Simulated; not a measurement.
# Calculations on WH2SClF5

Part 1: Relaxation

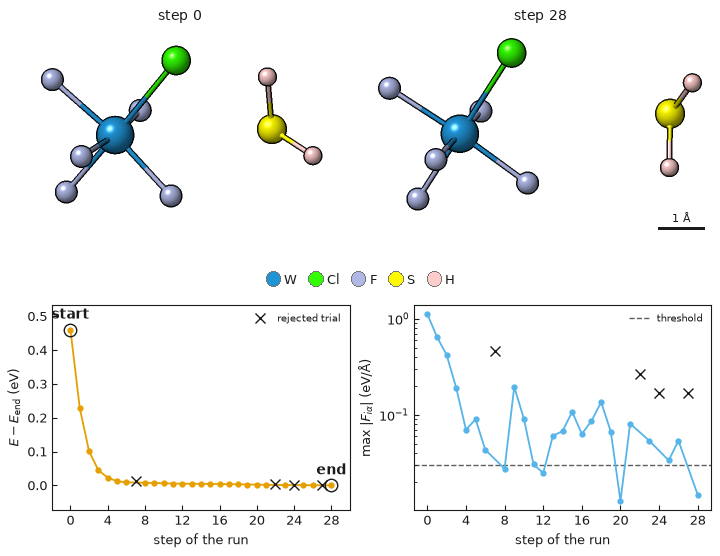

First and last geometry of a relaxation of WH2SClF5, with the history of the run. The picture is a ball-and-stick view, seen at a tilt.

The run was meant to prepare an end point of a later path (reaction) calculation, from a guessed geometry; whether the relaxed structure still is that end point isn't judged here.

The calculation used RHF/def2-SVP. Set-up: no spin polarisation; force threshold 0.03 eV/Å; at most 50 steps.

> Did the run converge, and what did it change?

It converged. An H atom moves most after the best rigid fit: 1.43 Å. Largest moves by element: H 1.43 Å, S 0.90 Å, Cl 0.57 Å, F 0.53 Å, W 0.34 Å. Some distances before and after: Cl–W 2.354 → 2.270 Å, H–S 1.368 → 1.334 Å, F–W 1.815 → 1.825 Å. Bond angles that change, for instance: F–W–F 98.2° → 90.8°, F–W–F 172.8° → 176.8°, F–W–F 86.1° → 89.5°. The energy falls by 0.460 eV in 24 accepted moves (28 points after the start). Largest force component: 1.1 eV/Å at the start, 0.015 eV/Å at the end. The line search rejected the trial steps at points 7, 22, 24, 27 of the run, counted from 0. The forces were under the threshold at step 8 (counted from 0), but the run went on from there.

Limits of the set-up: the start holds two separate molecules, 2.6 Å apart at their closest, whose relative position is a soft coordinate and is computed without a dispersion correction; Hartree-Fock leaves out electron correlation.

Part 2: Relaxation

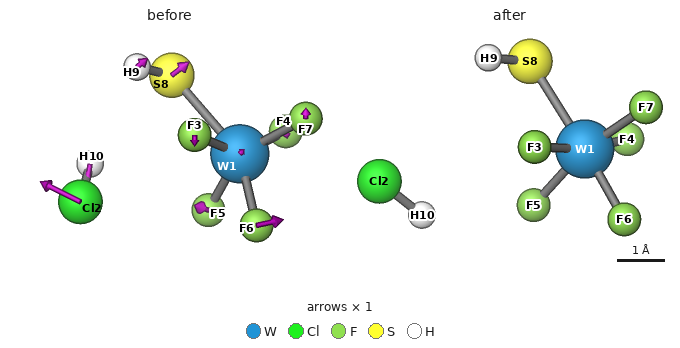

The structure of WH₂SClF₅ before (left) and after (right) a relaxation, at one scale. The purple arrows give the displacements, at their true length.

The picture is a ball-and-stick view, seen face on.

The run was meant to prepare an end point of a later path (reaction) calculation, from a guessed geometry; whether the relaxed structure still is that end point isn't judged here.

These are results of RHF/def2-SVP, not measurements. (no spin polarisation; force threshold 0.03 eV/Å; at most 50 steps)

Question: Describe what moved and what it gained.

Answer: H10 moves most after the best rigid fit: 1.12 Å. Largest moves by element: H 1.12 Å, Cl 1.10 Å, F 0.67 Å, S 0.53 Å, W 0.15 Å. Near-neighbour distances that change, for instance: W1–S8 2.407 → 2.349 Å, Cl2–H10 1.324 → 1.273 Å, W1–F4 1.834 → 1.819 Å, W1–F5 1.832 → 1.846 Å. Bond angles that change, for instance: F3–W1–F5 118.7° → 91.6°, F6–W1–S8 153.4° → 176.9°, F4–W1–F6 121.2° → 98.6°. After 18 accepted moves (20 points after the start) the energy has fallen by 10.3 kcal/mol. The largest force component goes from 1.6 to 0.012 eV/Å. The line search rejected the trial steps at points 10, 15 of the run, counted from 0. The forces were under the threshold at step 16 (counted from 0), but the run went on from there. Cost: 44 s on 4 threads of Arm Neoverse V2, with other jobs on the host, peak memory 0.47 GiB.

Limits of the set-up: the start holds two separate molecules, 2.6 Å apart at their closest, whose relative position is a soft coordinate and is computed without a dispersion correction; Hartree-Fock leaves out electron correlation.

Part 3: Path

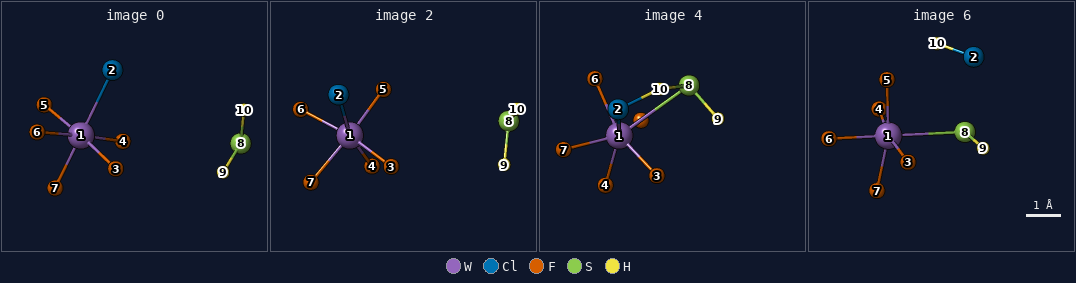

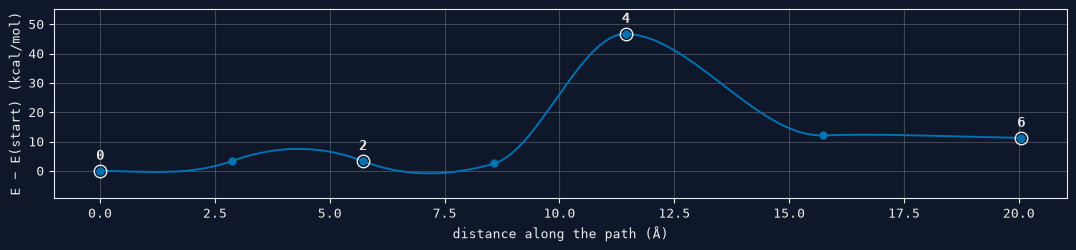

A nudged-elastic-band calculation for WH2SClF5, made up at the start of WClF5 and H2S. Images are numbered from 0 (start) to 6 (end). Style: ball-and-stick. Shown at a tilt.

The calculation used RHF/def2-SVP. Run with 5 movable images; climbing image; force threshold 0.05 eV/Å; iteration limit 60; starting path through a guess of the saddle point.

Describe the mechanism and the energy profile.

Answer. The path has more than one stage, and so few images may leave a stage unresolved. Breaking: S8–H10 (1.33 → 1.67 at the top → 4.07 Å), W1–Cl2 (2.27 → 2.71 at the top → 4.52 Å). Forming: Cl2–H10 (4.19 → 1.51 at the top → 1.27 Å), W1–S8 (4.82 → 2.60 at the top → 2.35 Å). The energy climbs by 46.7 kcal/mol to image 4 and then falls by 35.5 kcal/mol, so the end point sits at +11.2 kcal/mol. The band converged in 49 iterations. The largest component of the band force went from 83 to 0.044 eV/Å. The climbing image converged on the top of the path. Its vibrational analysis gives one imaginary mode (1295i cm⁻¹), as a transition state must have.

Limits of the set-up: the start holds two separate molecules, 3.2 Å apart at their closest, whose relative position is a soft coordinate and is computed without a dispersion correction; Hartree-Fock leaves out electron correlation.
